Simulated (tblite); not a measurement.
## Geometry relaxation, with input and output: C₄H₃F₃S (charge −1) (part 1 of 4)

System: C₄H₃F₃S, charge −1, multiplicity 2.
Method: GFN2-xTB geometry optimisation, gas phase (tblite 0.8.0).

It belongs to a series of runs on one base structure; here: electron added.

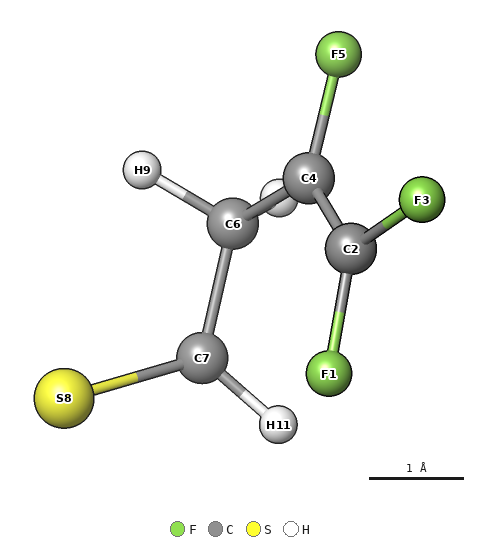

*The starting structure (ball-and-stick view, seen at a tilt; atoms are numbered from 1 in the order of the input).*

Bond lengths as drawn: C–C 1.31 to 1.48 Å, C–F 1.36 to 1.39 Å, C–H 1.09 to 1.13 Å and C–S 1.75 Å.

## Input
```
{"job": {"kind": "relax", "xc": "GFN2-xTB", "basis": "xTB"}, "charge": -1, "multiplicity": 2}
F     -0.673900    -1.741100     0.496700
C      0.615500    -1.334600     0.323400
F      1.562400    -2.310000     0.624200
C      0.969300    -0.131900    -0.073000
F      2.312900     0.105100    -0.173100
C      0.029100     0.939400    -0.391100
C     -1.410500     0.633700    -0.252900
S     -2.093200     0.965700     1.328500
H      0.270200     1.793200     0.310500
H      0.235600     1.298300    -1.421800
H     -1.812100    -0.215000    -0.797400
```

The first line tells a small driver script what to run in tblite; the rest is the geometry in Å.

Run on 1 CPU thread, shared host.

Launched with:
```bash
OMP_NUM_THREADS=1 python <driver script> task.json out
```

## Output
```
step      E/eV     max force
  0    -752.76310    1.923
  1    -752.90875    1.042
  2    -752.94970    0.864
  3    -752.97950    0.667
  4    -753.02196    0.349
  5    -753.02936    0.328
  6    -753.04572    0.281
  7    -753.05213    0.260
  8    -753.06134    0.238
  9    -753.06883    0.255
 10    -753.07736    0.224
 11    -753.08476    0.211
 12    -753.09160    0.198
 13    -753.09710    0.213
 14    -753.10127    0.200
 15    -753.10404    0.128
 16    -753.10619    0.128
 17    -753.10853    0.129
 18    -753.11166    0.181
 19    -753.11580    0.199
 20    -753.12056    0.205
 21    -753.12520    0.218
 22    -753.12948    0.183
 23    -753.13352    0.182
 24    -753.13645    0.135
 25    -753.13793    0.101
 26    -753.13889    0.096
 27    -753.14004    0.127
 28    -753.14171    0.153
 29    -753.14370    0.154
 30    -753.14567    0.144
 31    -753.14752    0.145
 32    -753.14979    0.160
 33    -753.15306    0.194
 34    -753.15700    0.186
 35    -753.16015    0.157
 36    -753.16285    0.216
 37    -753.16490    0.157
 38    -753.16674    0.109
 39    -753.16887    0.091
 40    -753.16967    0.122
 41    -753.17051    0.102
 42    -753.17129    0.073
 43    -753.17179    0.052
 44    -753.17227    0.048
 45    -753.17257    0.041
 46    -753.17280    0.041
 47    -753.17304    0.054
 48    -753.17335    0.056
 49    -753.17366    0.054
 50    -753.17391    0.045
 51    -753.17407    0.037
 52    -753.17422    0.036
 53    -753.17441    0.040
 54    -753.17457    0.037
 55    -753.17469    0.035
 56    -753.17482    0.035
 57    -753.17502    0.043
 58    -753.17533    0.052
 59    -753.17570    0.050
 60    -753.17604    0.044
 61    -753.17631    0.039
 62    -753.17658    0.064
 63    -753.17701    0.082
 64    -753.17767    0.087
 65    -753.17839    0.072
 66    -753.17901    0.070
 67    -753.17946    0.060
 68    -753.17988    0.050
 69    -753.18056    0.078
 70    -753.18203    0.125
 71    -753.18185    0.322
 72    -753.18592    0.175
 73    -753.18864    0.306
 74    -753.17960    0.770
 75    -753.19199    0.203
 76    -753.19229    0.271
 77    -753.19666    0.148
 78    -753.19955    0.459
 79    -753.20415    0.317
 80    -753.21873    0.332
 81    -753.23740    0.608
 82    -753.25521    0.963
 83    -753.22486    1.707
 84    -753.20996    2.104
 85    -753.20509    1.686
 86    -753.26298    1.173
 87    -753.29352    0.661
 88    -753.31235    0.361
 89    -753.32304    0.415
 90    -753.33258    0.612
 91    -753.35153    0.427
 92    -753.35829    0.560
 93    -753.36507    0.460
 94    -753.36785    0.482
 95    -753.37435    0.163
 96    -753.37653    0.194
 97    -753.37969    0.190
 98    -753.38308    0.179
 99    -753.38602    0.190
100    -753.38927    0.166
101    -753.39359    0.177
102    -753.39464    0.135
103    -753.39554    0.086
104    -753.39632    0.079
105    -753.39701    0.069
106    -753.39787    0.051
107    -753.39858    0.067
108    -753.39911    0.074
109    -753.39953    0.059
110    -753.39985    0.070
111    -753.40009    0.065
112    -753.40036    0.054
113    -753.40064    0.044
114    -753.40092    0.042
115    -753.40115    0.032
116    -753.40131    0.029
117    -753.40146    0.034
118    -753.40162    0.037
119    -753.40175    0.029
120    -753.40183    0.022
121    -753.40187    0.017
122    -753.40191    0.016
123    -753.40194    0.016
124    -753.40198    0.014
125    -753.40200    0.014
126    -753.40202    0.014
127    -753.40203    0.013
128    -753.40203    0.010
```

## Trajectory as extended XYZ (Å, eV, eV/Å), 71 of the 129 frames kept, from step=0 to step=128
```
11
Properties=species:S:1:pos:R:3:forces:R:3 step=0 energy=-752.76310
F    -0.6739   -1.7411    0.4967    1.8470  -0.4700  -0.0140
C     0.6155   -1.3346    0.3234   -0.4360  -1.7260   0.7270
F     1.5624   -2.3100    0.6242   -1.2370   0.5090  -0.1970
C     0.9693   -0.1319   -0.0730    0.4140  -0.0290   0.0890
F     2.3129    0.1051   -0.1731    0.0100   0.1380  -0.1800
C     0.0291    0.9394   -0.3911    0.1150   1.8320  -0.1490
C    -1.4105    0.6337   -0.2529   -0.8730   0.2650   1.3680
S    -2.0932    0.9657    1.3285    0.3120  -0.1810  -1.2280
H     0.2702    1.7932    0.3105   -0.2140  -0.5170  -0.5780
H     0.2356    1.2983   -1.4218    0.1300  -0.0550   0.1740
H    -1.8121   -0.2150   -0.7974   -0.0680   0.2330  -0.0130
11
Properties=species:S:1:pos:R:3:forces:R:3 step=2 energy=-752.94970
F    -0.6309   -1.7640    0.4992    0.3480  -0.7390   0.1370
C     0.6171   -1.3532    0.3344    0.0680  -0.1820   0.1710
F     1.5303   -2.3047    0.6213   -0.2240  -0.4050   0.0860
C     0.9688   -0.1460   -0.0653   -0.0460   0.8420  -0.1890
F     2.3159    0.1093   -0.1791   -0.1220  -0.0200  -0.1000
C     0.0290    0.9808   -0.3946   -0.1980  -0.4130  -0.0290
C    -1.4276    0.6401   -0.2195    0.3620  -0.0070  -0.2550
S    -2.0883    0.9618    1.2978   -0.3400   0.1070   0.2110
H     0.2651    1.7846    0.2964    0.0530   0.3500   0.0430
H     0.2398    1.2989   -1.4198    0.1040   0.1080  -0.1430
H    -1.8137   -0.2049   -0.7967   -0.0050   0.3590   0.0680
11
Properties=species:S:1:pos:R:3:forces:R:3 step=4 energy=-753.02196
F    -0.5898   -1.8335    0.5113   -0.1010  -0.1920   0.0030
C     0.6312   -1.3484    0.3435   -0.1090  -0.1730   0.0980
F     1.5027   -2.3351    0.6268    0.3310  -0.1090  -0.0050
C     0.9595   -0.1262   -0.0635    0.1240  -0.1680   0.1100
F     2.3107    0.1125   -0.1914   -0.0900   0.0760  -0.1220
C     0.0201    0.9853   -0.3988    0.2350   0.1570   0.0220
C    -1.4152    0.6441   -0.2145   -0.0690   0.1260   0.0670
S    -2.1101    0.9677    1.2934   -0.1790   0.1020   0.0510
H     0.2643    1.8039    0.2882   -0.0220   0.1600  -0.0990
H     0.2484    1.3072   -1.4277   -0.0160   0.0170   0.0190
H    -1.8164   -0.1747   -0.7934   -0.1040   0.0030  -0.1460
11
Properties=species:S:1:pos:R:3:forces:R:3 step=5 energy=-753.02936
F    -0.5858   -1.8456    0.5130   -0.1320  -0.1210  -0.0100
C     0.6316   -1.3506    0.3463   -0.0400  -0.1630   0.0790
F     1.5039   -2.3406    0.6274    0.3260  -0.0290  -0.0280
C     0.9600   -0.1261   -0.0616    0.0400  -0.2290   0.1360
F     2.3087    0.1141   -0.1948   -0.0460   0.0610  -0.1170
C     0.0224    0.9881   -0.3990    0.1550   0.0970   0.0550
C    -1.4146    0.6466   -0.2127   -0.0690   0.0940   0.0540
S    -2.1156    0.9700    1.2934   -0.1410   0.0950   0.0040
H     0.2639    1.8089    0.2857   -0.0020   0.1550  -0.0860
H     0.2493    1.3085   -1.4285   -0.0160   0.0050   0.0250
H    -1.8183   -0.1706   -0.7951   -0.0750   0.0370  -0.1140
11
Properties=species:S:1:pos:R:3:forces:R:3 step=7 energy=-753.05213
F    -0.5785   -1.8927    0.5177    0.0060   0.0690  -0.0320
C     0.6339   -1.3701    0.3606    0.1220  -0.0690  -0.0060
F     1.5260   -2.3578    0.6265    0.1580   0.1590  -0.0870
C     0.9589   -0.1357   -0.0469   -0.1710  -0.0680   0.1240
F     2.3005    0.1211   -0.2137   -0.0250  -0.0960  -0.0550
C     0.0324    0.9970   -0.3940   -0.1840  -0.1330   0.1260
C    -1.4147    0.6588   -0.2052   -0.0070  -0.0170  -0.0060
S    -2.1419    0.9837    1.2908   -0.0060   0.0680  -0.1680
H     0.2642    1.8359    0.2727    0.0750   0.0180  -0.0350
H     0.2521    1.3124   -1.4291   -0.0040  -0.1080   0.1170
H    -1.8275   -0.1501   -0.8054    0.0340   0.1760   0.0230
11
Properties=species:S:1:pos:R:3:forces:R:3 step=9 energy=-753.06883
F    -0.5731   -1.9234    0.5183    0.1790   0.0370   0.0100
C     0.6421   -1.3932    0.3719    0.0460   0.1290  -0.0810
F     1.5622   -2.3589    0.6180    0.0110   0.0810  -0.0840
C     0.9479   -0.1474   -0.0244   -0.0260   0.2040   0.0530
F     2.2888    0.1178   -0.2340   -0.1200  -0.1860   0.0010
C     0.0292    0.9952   -0.3795   -0.0760  -0.0470   0.0490
C    -1.4165    0.6689   -0.1996    0.0080   0.0020  -0.0270
S    -2.1654    1.0021    1.2765   -0.0560   0.0980  -0.0570
H     0.2705    1.8581    0.2589    0.0550  -0.1660   0.0360
H     0.2532    1.3045   -1.4179   -0.0080  -0.2150   0.1370
H    -1.8335   -0.1210   -0.8144   -0.0120   0.0640  -0.0360
11
Properties=species:S:1:pos:R:3:forces:R:3 step=11 energy=-753.08476
F    -0.5561   -1.9458    0.5195    0.1280  -0.0550   0.0760
C     0.6539   -1.4043    0.3752   -0.0560   0.1330  -0.0680
F     1.5979   -2.3503    0.6022   -0.0520   0.0200  -0.0880
C     0.9346   -0.1470    0.0022    0.1390   0.1270   0.0220
F     2.2709    0.1004   -0.2526    0.0150  -0.0640   0.0030
C     0.0202    0.9899   -0.3611    0.1230   0.0730  -0.0170
C    -1.4196    0.6781   -0.1958   -0.0700   0.0340   0.0080
S    -2.1908    1.0272    1.2578   -0.1440   0.1270   0.0870
H     0.2808    1.8649    0.2501   -0.0060  -0.1330   0.1590
H     0.2535    1.2794   -1.3974    0.0100  -0.1790  -0.0590
H    -1.8401   -0.0898   -0.8260   -0.0860  -0.0820  -0.1240
11
Properties=species:S:1:pos:R:3:forces:R:3 step=13 energy=-753.09710
F    -0.5325   -1.9687    0.5266   -0.0550  -0.0420   0.1090
C     0.6622   -1.4037    0.3730   -0.0430  -0.0420  -0.0060
F     1.6193   -2.3412    0.5830   -0.0080   0.0190  -0.0910
C     0.9310   -0.1390    0.0250    0.1160  -0.0710  -0.0080
F     2.2606    0.0829   -0.2673    0.1920   0.0930  -0.0070
C     0.0172    0.9891   -0.3473    0.0270   0.0260  -0.0190
C    -1.4262    0.6864   -0.1919   -0.0620  -0.0100   0.0280
S    -2.2200    1.0555    1.2461   -0.0940   0.0870  -0.0010
H     0.2888    1.8619    0.2550   -0.0440   0.0150   0.1710
H     0.2552    1.2474   -1.3866    0.0210  -0.0520  -0.1480
H    -1.8501   -0.0679   -0.8415   -0.0500  -0.0230  -0.0270
11
Properties=species:S:1:pos:R:3:forces:R:3 step=15 energy=-753.10404
F    -0.5216   -1.9852    0.5380   -0.0690   0.0420   0.0910
C     0.6644   -1.4051    0.3712    0.0340  -0.0660   0.0000
F     1.6300   -2.3366    0.5665    0.0290  -0.0340  -0.0750
C     0.9363   -0.1369    0.0363    0.0050  -0.0660  -0.0530
F     2.2656    0.0786   -0.2756    0.0880   0.0830   0.0270
C     0.0173    0.9902   -0.3413   -0.0460  -0.0470   0.0040
C    -1.4325    0.6903   -0.1881    0.0480  -0.0430   0.0150
S    -2.2427    1.0771    1.2391   -0.0130   0.0440  -0.1200
H     0.2900    1.8604    0.2680   -0.0680   0.0010   0.0310
H     0.2574    1.2264   -1.3888   -0.0070   0.0290   0.0000
H    -1.8589   -0.0565   -0.8513   -0.0030   0.0580   0.0780
11
Properties=species:S:1:pos:R:3:forces:R:3 step=16 energy=-753.10619
F    -0.5216   -1.9871    0.5438   -0.0120   0.0680   0.0750
C     0.6649   -1.4071    0.3704    0.0530  -0.0290  -0.0090
F     1.6334   -2.3362    0.5600    0.0220  -0.0710  -0.0640
C     0.9393   -0.1382    0.0372   -0.0200  -0.0280  -0.0580
F     2.2703    0.0802   -0.2765   -0.0070   0.0470   0.0430
C     0.0170    0.9896   -0.3401   -0.0200  -0.0560   0.0130
C    -1.4334    0.6901   -0.1868    0.0790  -0.0420   0.0080
S    -2.2488    1.0839    1.2349   -0.0050   0.0440  -0.1200
H     0.2881    1.8594    0.2734   -0.0680  -0.0320  -0.0290
H     0.2577    1.2215   -1.3903   -0.0180   0.0480   0.0670
H    -1.8616   -0.0535   -0.8520   -0.0030   0.0510   0.0750
11
Properties=species:S:1:pos:R:3:forces:R:3 step=18 energy=-753.11166
F    -0.5198   -1.9875    0.5630    0.1320   0.0930   0.0350
C     0.6701   -1.4141    0.3679    0.0580   0.0400  -0.0170
F     1.6448   -2.3398    0.5386   -0.0260  -0.1300  -0.0420
C     0.9452   -0.1430    0.0373   -0.0070   0.0310  -0.0230
F     2.2787    0.0858   -0.2766   -0.1720  -0.0230   0.0530
C     0.0160    0.9844   -0.3352    0.0660  -0.0350   0.0150
C    -1.4310    0.6872   -0.1828    0.0420  -0.0320   0.0010
S    -2.2662    1.1057    1.2164   -0.0210   0.0770  -0.0370
H     0.2795    1.8544    0.2841   -0.0280  -0.0660  -0.0910
H     0.2571    1.2117   -1.3879   -0.0230   0.0840   0.1230
H    -1.8691   -0.0423   -0.8507   -0.0210  -0.0410  -0.0150
11
Properties=species:S:1:pos:R:3:forces:R:3 step=20 energy=-753.12056
F    -0.5001   -1.9893    0.6019    0.1610   0.0640   0.0020
C     0.6880   -1.4262    0.3635    0.0450   0.0250   0.0020
F     1.6666   -2.3559    0.4929   -0.0710  -0.1210  -0.0250
C     0.9523   -0.1502    0.0417    0.0310   0.0180   0.0600
F     2.2793    0.0922   -0.2772   -0.1280  -0.0280   0.0090
C     0.0158    0.9718   -0.3218    0.0330   0.0060   0.0160
C    -1.4257    0.6808   -0.1736   -0.1360  -0.0390   0.0020
S    -2.3051    1.1575    1.1755   -0.0060   0.1200   0.0540
H     0.2643    1.8436    0.2956    0.0780  -0.0050  -0.0360
H     0.2554    1.1969   -1.3725    0.0040   0.1200   0.0440
H    -1.8855   -0.0185   -0.8520   -0.0110  -0.1600  -0.1270
11
Properties=species:S:1:pos:R:3:forces:R:3 step=22 energy=-753.12948
F    -0.4676   -1.9887    0.6432   -0.0260  -0.0160   0.0170
C     0.7117   -1.4367    0.3593    0.0270  -0.0470   0.0230
F     1.6808   -2.3824    0.4444   -0.0240  -0.0480  -0.0230
C     0.9595   -0.1562    0.0499   -0.0040  -0.0120   0.0880
F     2.2734    0.0981   -0.2773    0.1040   0.0470  -0.0680
C     0.0140    0.9590   -0.3073   -0.1340   0.0240   0.0220
C    -1.4291    0.6703   -0.1637   -0.1680  -0.0320  -0.0280
S    -2.3439    1.2185    1.1348    0.0490   0.0960   0.0230
H     0.2543    1.8327    0.3049    0.1240   0.0560   0.0620
H     0.2543    1.1920   -1.3540    0.0120   0.0880  -0.0290
H    -1.9019   -0.0039   -0.8601    0.0400  -0.1550  -0.0890
11
Properties=species:S:1:pos:R:3:forces:R:3 step=24 energy=-753.13645
F    -0.4478   -1.9813    0.6740   -0.1070  -0.0580   0.0200
C     0.7290   -1.4443    0.3566   -0.0190  -0.0370   0.0240
F     1.6827   -2.4077    0.4101    0.0190   0.0140  -0.0190
C     0.9665   -0.1598    0.0560   -0.0210   0.0170   0.0270
F     2.2756    0.1077   -0.2775    0.0860   0.0610  -0.0840
C     0.0058    0.9515   -0.2981   -0.0890   0.0250   0.0220
C    -1.4412    0.6583   -0.1599    0.0040   0.0210  -0.0580
S    -2.3625    1.2651    1.1091    0.0530   0.0230  -0.0600
H     0.2534    1.8246    0.3156    0.0350   0.0040   0.0660
H     0.2532    1.2002   -1.3424   -0.0220   0.0010   0.0220
H    -1.9094   -0.0115   -0.8693    0.0600  -0.0710   0.0410
11
Properties=species:S:1:pos:R:3:forces:R:3 step=26 energy=-753.13889
F    -0.4515   -1.9764    0.6802    0.0010  -0.0330  -0.0080
C     0.7299   -1.4461    0.3564   -0.0340   0.0230   0.0110
F     1.6810   -2.4127    0.4033   -0.0150   0.0180  -0.0110
C     0.9687   -0.1598    0.0566   -0.0060   0.0160  -0.0050
F     2.2804    0.1139   -0.2798   -0.0680   0.0080  -0.0510
C     0.0012    0.9514   -0.2964    0.0570   0.0040   0.0210
C    -1.4449    0.6556   -0.1636    0.0630   0.0390  -0.0380
S    -2.3595    1.2742    1.1033    0.0020   0.0090  -0.0570
H     0.2552    1.8212    0.3224   -0.0280  -0.0240   0.0310
H     0.2512    1.2052   -1.3395   -0.0190  -0.0120   0.0390
H    -1.9063   -0.0238   -0.8689    0.0480  -0.0470   0.0690
```

The GFN2-xTB geometry optimisation behind this (11 atoms in its input) took 0.57 s of wall time on one thread of Arm Neoverse V2, with a peak memory of 0.23 GiB. The machine was shared with other jobs.
